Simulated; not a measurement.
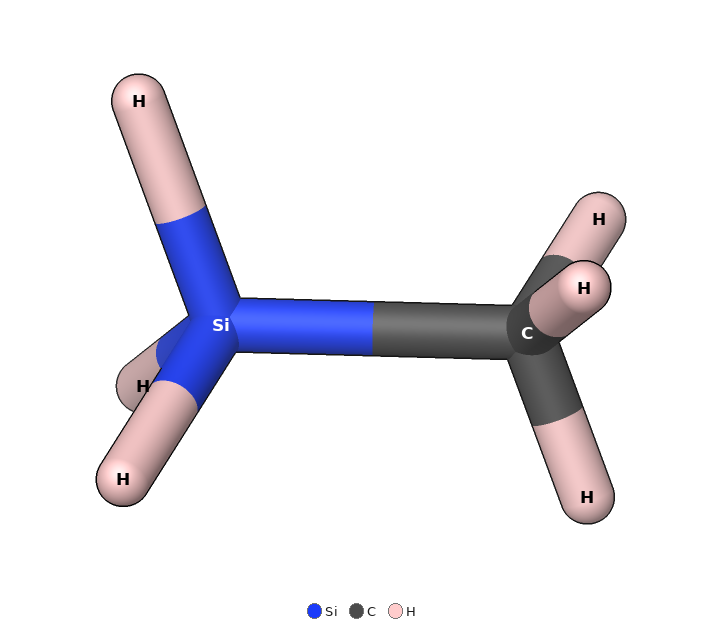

The computed structure is the end point of a PBE0-D4/def2-TZVP optimisation. Level of theory: RKS PBE0-D4/def2-TZVP.

What does the calculation give?

The species is CH6Si.
- dipole moment: 0.83 D
- harmonic zero-point energy: 159.8 kJ/mol
- dispersion correction: −8.1 kJ/mol

The PBE0-D4/def2-TZVP vibrational analysis behind this (8 atoms in its input) took 13 s of wall time on 8 threads of Arm Neoverse V2. The host was shared, and the program was a development build.
